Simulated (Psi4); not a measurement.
Coordinates of SOF₂, SMILES O=S(F)F (Å):

```xyz
4

O      0.9585     0.0878    -1.0409
S     -0.1414    -0.4126    -0.2508
F     -1.1335     0.8531     0.0303
F      0.3723    -0.4549     1.2979
```

Unscaled harmonic wavenumbers and double-harmonic intensities, B3LYP/def2-SVP (dispersion D4) with Psi4 1.11, at a geometry relaxed at this level, isolated molecule. Lorentzian lines of 30 cm⁻¹ full width. Close modes add up in the curve.

### Predict the infrared spectrum.

The most intense lines lie at 764.1 cm⁻¹ (189.2 km/mol), 804.2 cm⁻¹ (169.4 km/mol) and 1327.1 cm⁻¹ (146.8 km/mol). It has no imaginary mode, so it is a minimum.

```csv
cm⁻¹,km/mol
326.8,6.5
337.8,4.9
497.9,28.8
764.1,189.2
804.2,169.4
1327.1,146.8
```

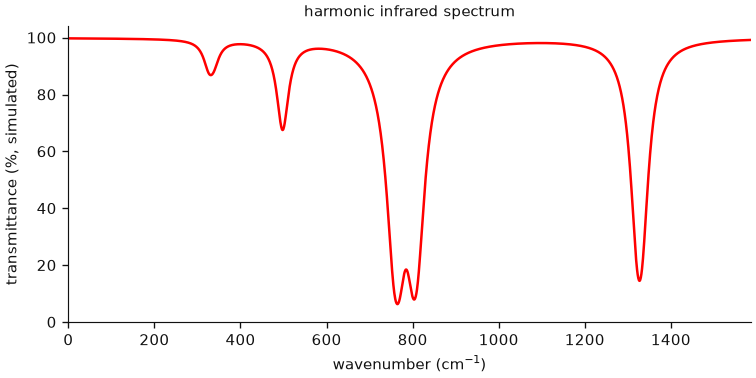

Known limits of this run: double-zeta basis.

The Psi4 run behind this (4 atoms in its input) took 39 s on one thread of Intel Xeon 6975P-C (Granite Rapids). Command: `psi4 -i job.dat -o job.out -n 1`. The host was shared, so the time is rough.
